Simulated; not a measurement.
# From contact to tunnelling in a linear Sc chain, part 2 of 5

How fast does the current decay across a gap in a linear Sc chain?

DFT revPBE, plane waves, PAW; relaxation of a chain's period (the session's first sound run).

So far. Step 2 (Relaxing the period): The cell's length comes to 2.982 Å with an absolute moment of 1.73 μB a cell.

### 3. The wire at its relaxed period

This step: DFT revPBE, plane waves, PAW; channels and complex bands of a perfect chain.

At the relaxed period the Bloch states of the perfect chain are found at each energy: those that move forward count the open channels, and those that decay describe how a disturbance dies away inside the wire itself. An energy step of 0.035 eV is under the 0.039 eV that the program asks for its thermal average at 300 K.

input.yaml reads:

```yaml
crystal:
  lattice:
    - [7.5, 0.0, 0.0]
    - [0.0, 7.5, 0.0]
    - [0.0, 0.0, 2.9824077188]
  atoms:
    - { symbol: Sc, position: [0.5, 0.5, 0.0], spin: 1.06 }
magnetization:
  spin_polarized: true
kpoints:
  mp_grid: { grid: [1, 1, 27] }
scf:
  occupations: { method: fermi_dirac, width: 0.05 }
hamiltonian:
  xc: revpbe
output:
  transmission:
    e_range: [-2, 2]
    de: 0.035
    kmesh: [1, 1]
    reduced_basis: true
    leads: [[0, 0]]
```

On the command line:

```console
$ dft run input.yaml --threads 4 --pin off --max-ram 8192MiB --backend cpu --events-out ev --progress --plain --runs-dir out
```

Numbers of over 12 decimals in the logs are rounded to 6 here.

Output:

```text
Warning: where an SCF of this run starts from atoms to list the orders of its open shells, Sc (site 0, from 0) starts with 1.00 μB on its 3d shell, in the place of the 1.06 μB that the deck gives it: its open shells can hold no more by Hund's first rule. To start from spheres of the given moment, type scf.initial_density.shell_occupations: []
[...]
Crystal: 1 atoms, lattice volume = 167.760 Å³
Basis set: ecut = 420 eV, 3289 PW (Γ)
Bands: 11, of which v1, the nominal top of the filled ones, is band 6 counted from 1 (5 counted from 0)
Symmetry: 16 space group operations
[...]
k-points: 14 of 27
[...]
Starting moments: Σ|m| = 1.06 μB on 1 of 1 site
[...]
SCF iter   1: F=—  HF=-2136.053916 eV  |F-HF|=—  |Δ(HF+E_count)|=         —  Δρ=1.49e-2 (↑1.49e-2 ↓5.12e-3)  dr2=1.14e0  dr2_m=5.97e-2  M=1.475 μB ∫|m|=1.475 μB  β_m=0.30  ethr=3.10e-3  ⟨swp⟩=4.4  Hψ=1750  notcnv=0
[...]
SCF iter  11: F=-2136.229513 eV  HF=-2136.229513 eV  |F-HF|=2.75e-10  |Δ(HF+E_count)|=   2.25e-9  Δρ=2.64e-7 (↑2.64e-7 ↓2.11e-7)  dr2=2.33e-10  dr2_m=5.08e-11  M=1.742 μB ∫|m|=1.742 μB  ethr=3.49e-11  ⟨swp⟩=1.2  Hψ=966  notcnv=0
SCF 1 converged in 11 iterations: F = -2136.229513 eV  dr2 = 2.33e-10
[...]
the search or the solves at the SCF's close seem to have found levels that the self-consistency loop had missed (the run counts 1). By its estimate they hold under 1e-12 electrons; where the run keeps them, the occupations were computed again with them
transmission: 8 of 48 steps passed
transmission: 12 of 48 steps passed
[...]
transmission: 48 of 48 steps passed
SCF converged after 11 iterations
Magnetization: 1.7416 μB (6.3708 up, 4.6292 down)
Absolute magnetization: 1.7416 μB (∫|ρ↑−ρ↓|, with the PAW one-centre terms)
[...]
Per-site moments (μB) at R_I (Å): [(1.069384, 1.230243184005)]
Free energy (F): -2136.229513 eV
[...]
Internal energy: -2136.210129 eV  (E = F + TS)
E sigma→0 (E₀):  -2136.219821 eV
Entropy (-TS):   -0.019384 eV (-19.384 meV/atom)
Fermi energy:    -0.866439 eV
[...]
--- Band table (eV; the first three rows and the last of 28) ---
  k-point 0 ↑: bands = [... 2 lower, -30.5737, -30.0447, -3.9503, -1.3168, -0.8452, -0.6848, -0.1308, -0.1308, ... 1 higher]
  k-point 1 ↑: bands = [... 2 lower, -30.5730, -30.0512, -3.9161, -1.2946, -0.8351, -0.6758, -0.1684, -0.1684, ... 1 higher]
  k-point 2 ↑: bands = [... 2 lower, -30.5709, -30.0705, -3.8141, -1.2285, -0.8052, -0.6489, -0.2703, -0.2703, ... 1 higher]
  k-point 13 ↓: bands = [... 2 lower, -29.7873, -29.2323, -0.4214, -0.4214, 0.6050, 0.6275, 0.7514, 1.4585, ... 1 higher]
--- Transmission ---
  basis      : 497 plane waves across, 4 finite elements along
  points     : 1, standing for a mesh of 1 x 1
  filling    : by the input's occupations and mesh, since the crystals that have channels conduct as metals do. If one of these is a semiconductor, that mesh has misplaced its level
  energies   : 115 from -2.000000 to 1.990000 eV about the Fermi level, 0.035000 eV apart; the leads are filled to 0.000000 eV, and channels, transmission and decay are at -0.005000 eV
  crystal 0  : Sc1, at the sites [0, 0], period 2.9824 Å: whole cells are its period
    offset         : up to 0.0000 Å between an atom of the period and one for which it stands
    filled         : 11.5 meV under the level at which it is neutral
    channels       : 4.000000e0 up, 1.000000e0 down
    conductance    : 3.6547e14 S/m² at 300 K; may be off by some 0.0 % by where its bands' edges are placed, 1.9 % from the distance to neutral
```

Wall time 5.7 s (4 threads of AMD EPYC 9R45, shared host); peak memory 0.51 GiB.

Reading the cycles: dr2 is the Hartree energy of the density residual (eV), the measure of convergence; HF is the Harris–Foulkes estimate of the energy, which meets the free energy F at convergence.

This step gave:

```yaml
energy_at_zero_smearing: -2136.2198 eV
total_moment: 1.742 μB
absolute_moment: 1.742 μB
channels_at_the_energy_nearest_the_fermi_level_spin_up: 4
channels_at_the_energy_nearest_the_fermi_level_spin_down: 1
conductance_of_the_lead_as_this_run_defines_it: 2.653 G₀
band_gap: 0 eV
```

The open channels of the lead by energy, zero at the Fermi level:

```
energy (eV)  spin up  spin down
     -2.000        1          0
     -1.510        1          1
     -0.985        1          1
     -0.495        3          1
     -0.005        4          1
      0.485        6          4
      1.010        2          6
      1.500        0          2
```

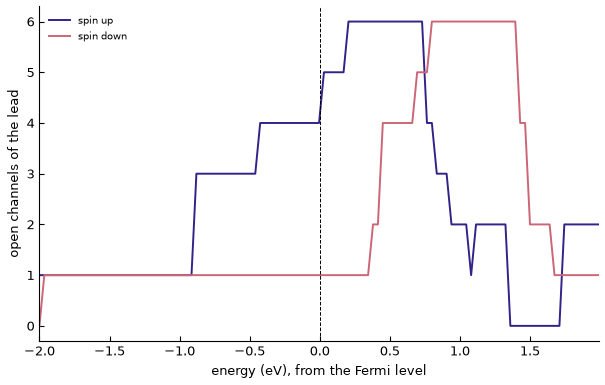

Open channels of the lead against energy.

Spin up; the slowest values at each energy, most degenerate partners merged, listed up to 1.5 1/Å. The Im kz of the slowest decaying states by energy, zero at the Fermi level:

```
energy (eV)  decay 1 (Å⁻¹)  decay 2 (Å⁻¹)  decay 3 (Å⁻¹)  decay 4 (Å⁻¹)
    -2.0000          0.597          0.633          0.922          0.993
    -1.7550          0.532          0.582          0.876          0.947
    -1.5100          0.455          0.527          0.824          0.897
    -1.2650          0.356          0.463          0.767          0.843
    -0.9850          0.172          0.377          0.693          0.772
    -0.7400          0.279          0.615          0.700          0.886
    -0.4950          0.110          0.519          0.614          0.848
    -0.2500          0.388          0.504          0.809          0.982
    -0.0050          0.125          0.342          0.769          0.946
     0.2400          0.727          0.908           1.10           1.23
     0.4850          0.684          0.869           1.06           1.20
     0.7650         0.0671          0.635          0.821           1.01
     1.0100          0.182          0.217          0.291          0.595
     1.2550          0.207          0.397          0.429          0.561
     1.5000          0.127          0.174          0.499          0.518
     1.7450          0.190          0.534          0.571          0.585
```

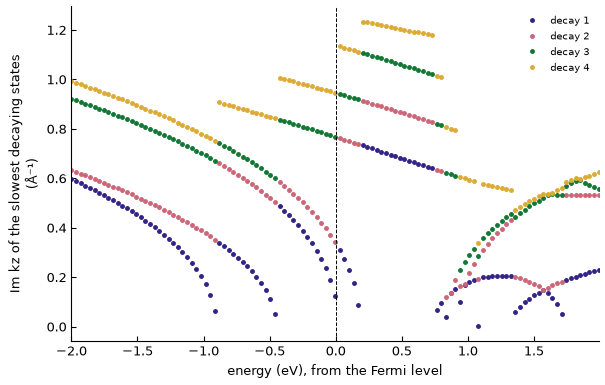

Im kz of the slowest decaying states, plotted against energy.

Spin down; the slowest values at each energy, most degenerate partners merged, listed up to 1.5 1/Å. The Im kz of the slowest decaying states by energy, zero at the Fermi level:

```
energy (eV)  decay 1 (Å⁻¹)  decay 2 (Å⁻¹)  decay 3 (Å⁻¹)  decay 4 (Å⁻¹)
     -2.000         0.0779          0.749          0.873           1.02
     -1.510          0.667          0.796          0.943           1.02
     -0.985          0.567          0.699          0.845          0.920
     -0.495          0.454          0.583          0.733          0.808
     -0.005          0.299          0.418          0.585          0.661
      0.485          0.336          0.428          0.710          0.913
      1.010          0.578          0.825           1.04           1.17
      1.500         0.0418          0.124          0.302          0.732
```

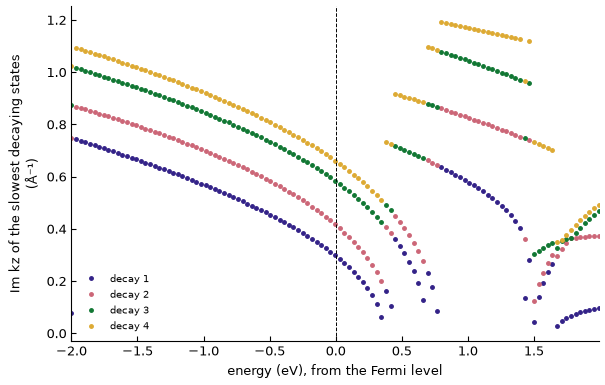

Im kz of the slowest decaying states against energy.

By hand: the program gives 3.6547 × 10^14 S/m² over the cell's cross-section of 56.25 Å² = 5.625 × 10^-19 m², so one cell conducts 2.056 × 10^-4 S. Divided by G0 = 2e²/h = 7.748 × 10^-5 S this is 2.65 G0, a resistance of 4.86 kΩ.

At the computed energy nearest the Fermi level there are 4 spin-up and 1 spin-down channels, and the thermal average gives 2.65 G₀.

### 4. The open system, stretch of the bond -0.2 Å

This step: DFT revPBE, plane waves, PAW; transmission of a junction in a chain.

System of this step: linear Sc chain. The cell holds 12 atoms: 12 Sc. Its edges and angles: a = 7.500 Å, b = 7.500 Å, c = 35.589 Å, α = 90.0°, β = 90.0°, γ = 90.0°. Vacuum lies along a and b. The structure's axis is c.

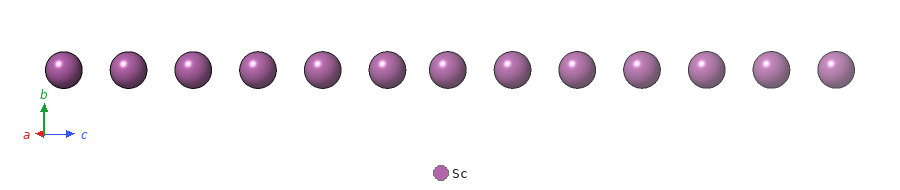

The cell of this step (scandium purple). Some periodic images of atoms are drawn too.

The cell is now read as a scatterer between two semi-infinite leads, named by two sites one period apart. The scattering states in its self-consistent potential are matched to the leads' states at each energy. One point across is taken, as for a wire in vacuum.

input.yaml reads:

```yaml
crystal:
  lattice:
    - [7.5, 0.0, 0.0]
    - [0.0, 7.5, 0.0]
    - [0.0, 0.0, 35.5888926251]
  atoms:
    - { symbol: Sc, position: [0.5, 0.5, 0.0], spin: 1.06 }
    - { symbol: Sc, position: [0.5, 0.5, 0.083801644], spin: 1.06 }
    - { symbol: Sc, position: [0.5, 0.5, 0.167603288], spin: 1.06 }
    - { symbol: Sc, position: [0.5, 0.5, 0.251404933], spin: 1.06 }
    - { symbol: Sc, position: [0.5, 0.5, 0.335206577], spin: 1.06 }
    - { symbol: Sc, position: [0.5, 0.5, 0.419008221], spin: 1.06 }
    - { symbol: Sc, position: [0.5, 0.5, 0.497190135], spin: 1.06 }
    - { symbol: Sc, position: [0.5, 0.5, 0.580991779], spin: 1.06 }
    - { symbol: Sc, position: [0.5, 0.5, 0.664793423], spin: 1.06 }
    - { symbol: Sc, position: [0.5, 0.5, 0.748595067], spin: 1.06 }
    - { symbol: Sc, position: [0.5, 0.5, 0.832396712], spin: 1.06 }
    - { symbol: Sc, position: [0.5, 0.5, 0.916198356], spin: 1.06 }
magnetization:
  spin_polarized: true
kpoints:
  mp_grid: { grid: [1, 1, 4] }
scf:
  occupations: { method: fermi_dirac, width: 0.05 }
hamiltonian:
  xc: revpbe
output:
  transmission:
    e_range: [-2, 2]
    de: 0.035
    kmesh: [1, 1]
    reduced_basis: true
    leads: [[11, 0]]
  dos: { projected: true, e_range: [-4, 3] }
  write_potential: true
  write_density: true
  volumetric_format: npy
```

Output:

```text
[...]
Crystal: 12 atoms, lattice volume = 2001.875 Å³
Basis set: ecut = 420 eV, 39159 PW (Γ)
Bands: 87, of which v1, the nominal top of the filled ones, is band 66 counted from 1 (65 counted from 0)
Symmetry: 16 space group operations
[...]
k-points: 3 of 4
[...]
Starting moments: Σ|m| = 12.72 μB on 12 of 12 sites
[...]
SCF iter   1: F=—  HF=-25631.851079 eV  |F-HF|=—  |Δ(HF+E_count)|=         —  Δρ=1.48e-2 (↑1.48e-2 ↓6.30e-3)  dr2=1.59e1  dr2_m=5.85e-1  M=15.810 μB ∫|m|=15.810 μB  β_m=0.30  ethr=3.10e-3  ⟨swp⟩=7.8  Hψ=1912  notcnv=0
[...]
SCF iter  13: F=-25634.724806 eV  HF=-25634.724806 eV  |F-HF|=1.22e-8  |Δ(HF+E_count)|=   7.11e-7  Δρ=6.42e-7 (↑6.42e-7 ↓4.94e-7)  dr2=2.43e-8  dr2_m=3.30e-9  M=21.067 μB ∫|m|=21.067 μB  ethr=7.56e-11  ⟨swp⟩=11.7  Hψ=2724  notcnv=0
SCF 1 converged in 13 iterations: F = -25634.724806 eV  dr2 = 2.43e-8
[...]
transmission: 90 of 540 steps passed
transmission: 135 of 540 steps passed
[...]
transmission: 540 of 540 steps passed
WARN: The input density's exchange-correlation potential varies sharply where the density is thin. Do not read a vacuum level from v_tot or v_xc, or from such a field of the output density. On a cell that repeats whose density bears no net charge and no dipole along the vacuum's axis use v_es (v_loc + v_h of the components); under efield.dipole_correction with no amplitude use v_es + v_field, which holds any external [...]
SCF converged after 13 iterations
Magnetization: 21.0673 μB (76.5337 up, 55.4663 down)
Absolute magnetization: 21.0673 μB (∫|ρ↑−ρ↓|, with the PAW one-centre terms)
[...]
Per-site moments (μB) at R_I (Å): [(1.071652, 1.230243), (1.065861, 1.230243), (1.076637, 1.230243), (1.063329, 1.230243), (1.076318, 1.230243), (1.021012, 1.147743), (1.021012, 1.147743), (1.076318, 1.230243), (1.063329, 1.230243), (1.076637, 1.230243), (1.065861, 1.230243), (1.071652, 1.230243)]
Free energy (F): -25634.724806 eV
[...]
Internal energy: -25634.468721 eV  (E = F + TS)
E sigma→0 (E₀):  -25634.596763 eV
Entropy (-TS):   -0.256086 eV (-21.340 meV/atom)
Fermi energy:    -0.860401 eV
[...]
--- Band table (eV; the first three rows and the last of 6) ---
  k-point 0 ↑: bands = [... 62 lower, -1.5523, -1.4681, -1.4681, -1.4399, -1.4399, -1.3477, -1.2359, -1.1962, ... 31 higher]
  k-point 1 ↑: bands = [... 62 lower, -1.5263, -1.5263, -1.3744, -1.3744, -1.3473, -1.3034, -1.2627, -1.1894, ... 31 higher]
  k-point 2 ↑: bands = [... 62 lower, -1.5742, -1.5742, -1.3401, -1.3103, -1.3103, -1.2821, -1.2586, -1.2586, ... 31 higher]
  k-point 2 ↓: bands = [... 62 lower, -0.2770, -0.2770, -0.2581, -0.2581, -0.2360, -0.2200, -0.1584, -0.1556, ... 31 higher]
--- Transmission ---
  basis      : 497 plane waves across, 45 finite elements along
  points     : 1, standing for a mesh of 1 x 1
[...]
crystal 0  : Sc1, at the sites [11, 0], period 2.9824 Å, over 35.79 Å; its Hamiltonian steps by up to 21.3 meV
[...]
filled         : 14.3 meV under the level at which it is neutral
    channels       : 4.000000e0 up, 1.000000e0 down
[...]
junction   : crystal 0 to crystal 0, -1.49 to 31.12 Å
    transmission   : 3.453884e0 up, 9.594737e-1 down
    error estimate : 6.534035e-4 up, 4.467086e-5 down from the reduction of the transverse basis, at the most 2.590315e-2 at 1.395000 eV
    conductance    : 3.2050e14 S/m² at 300 K (3.2068e14 on every other energy)
    error estimate : 0.1 % from the energy spacing and 0.0 % from band edges of the leads and from resonances (wavevectors taken as independent; lower de), 0.0 % from the reduction of the transverse basis, 4.7 % from the steps of its leads' Hamiltonians or their offsets (lay more layers), 2.3 % from the distance to neutral
    resistance     : 2.8207e-4 Ω µm² beyond half of each lead's own
```

Elapsed: 36 s, on 4 threads; peak memory 4.1 GiB; 2.2 min of CPU time.

Numbers from this step:

| Property | Result |
| --- | --- |
| energy at zero smearing | -25634.5968 eV |
| total moment | 21.07 μB |
| absolute moment | 21.07 μB |
| transmission at the energy nearest the Fermi level, spin up | 3.454 |
| transmission at the energy nearest the Fermi level, spin down | 0.9595 |
| step of the lead's Hamiltonian | 21.3 meV |
| conductance of the lead as this run defines it | 2.637 G₀ |
| conductance of the junction | 2.327 G₀ |

The transmission by energy, zero at the Fermi level:

```
energy (eV)  spin up  spin down
    -2.0000    0.989          0
    -1.7550    0.994      0.999
    -1.5100    0.996      0.989
    -1.2650    0.995      0.955
    -0.9850    0.997      0.957
    -0.7400     2.57      0.983
    -0.4950     2.71      0.975
    -0.2500     3.48      0.949
    -0.0050     3.45      0.959
     0.2400     5.39      0.991
     0.4850     5.46       3.38
     0.5900     5.61       3.75
     0.7650     3.33       4.94
     1.0100     1.85       5.86
     1.1150     1.73       5.61
     1.2550     1.39       5.84
     1.5000        0       1.82
     1.7450    0.127      0.994
```

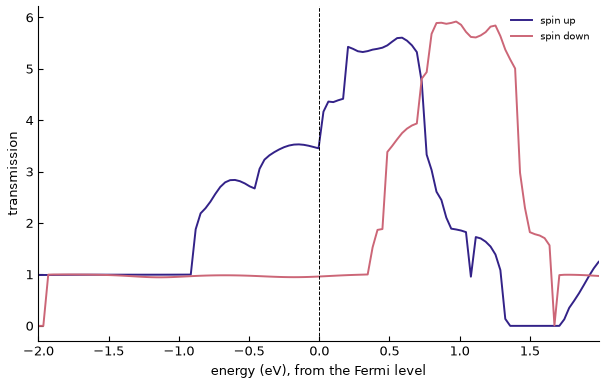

Transmission against energy.

Open channels of the lead against energy, zero at the Fermi level:

```
energy (eV)  spin up  spin down
     -2.000        1          0
     -1.510        1          1
     -0.985        1          1
     -0.495        3          1
     -0.005        4          1
      0.485        6          4
      1.010        2          6
      1.500        0          3
```

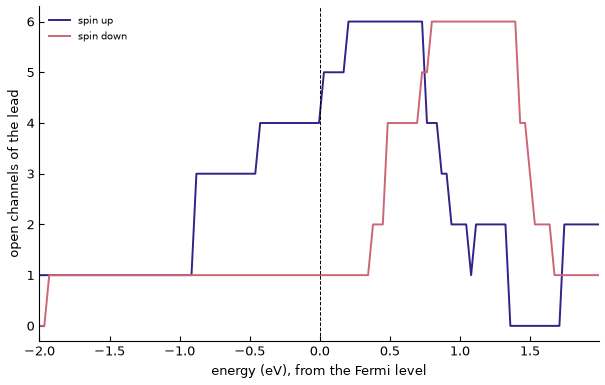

Open channels of the lead against energy.

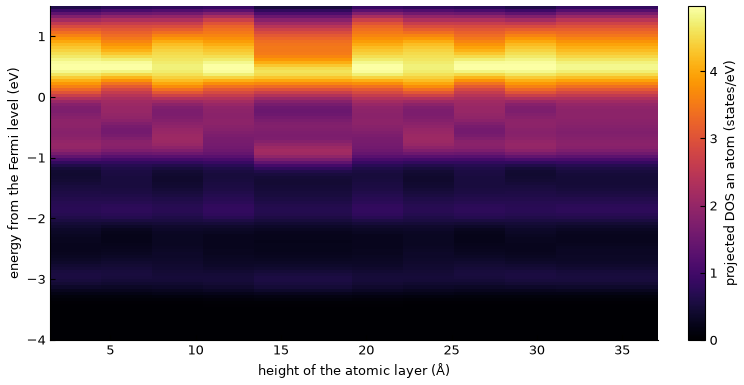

Projected DOS an atom over height of the atomic layer and energy from the Fermi level. Layers: Sc Sc Sc Sc Sc Sc Sc Sc Sc Sc Sc Sc (hydrogen named only where alone); broadened by a Gaussian of 0.15 eV, since few k-points sample the long cell.

Site moment by atom:

```
atom  site moment (μB)
 Sc1              1.07
 Sc2              1.07
 Sc3              1.08
 Sc4              1.06
 Sc5              1.08
 Sc6              1.02
 Sc7              1.02
 Sc8              1.08
 Sc9              1.06
Sc10              1.08
Sc11              1.07
Sc12              1.07
```

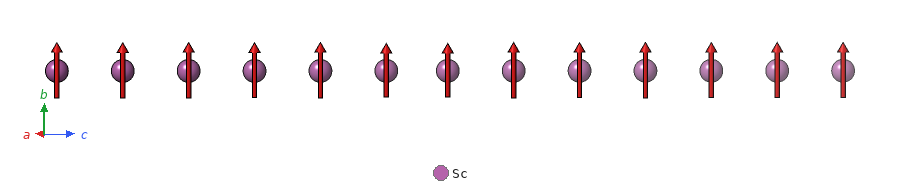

Site moment as arrows, the longest 1.08 μB. Up and down stand for the sign. Arrows give size and sign along the axis of quantisation, drawn up and down the page. Some periodic images of atoms are drawn too.

By hand: the program gives 3.2050 × 10^14 S/m² over the cell's cross-section of 56.25 Å² = 5.625 × 10^-19 m², so one cell conducts 1.803 × 10^-4 S. Divided by G0 = 2e²/h = 7.748 × 10^-5 S this is 2.33 G0, a resistance of 5.55 kΩ.

The conductance is 2.33 G₀, with 4 spin-up and 1 spin-down channels open in the lead. The lead's Hamiltonian steps by 21.3 meV, which the program lets pass, though it counts in the error estimate.

(Part 2 of 5 ends here.)

[Logs are printed without paths, hosts, clocks, repeated set-up lines and the standing remarks that a program may print on its own settings, such as how far it seeks lower states.]

[Hosts, paths, dates, database ids (printed as entryN), source tags and the programs' standing remarks are cut or masked in the printed files.]
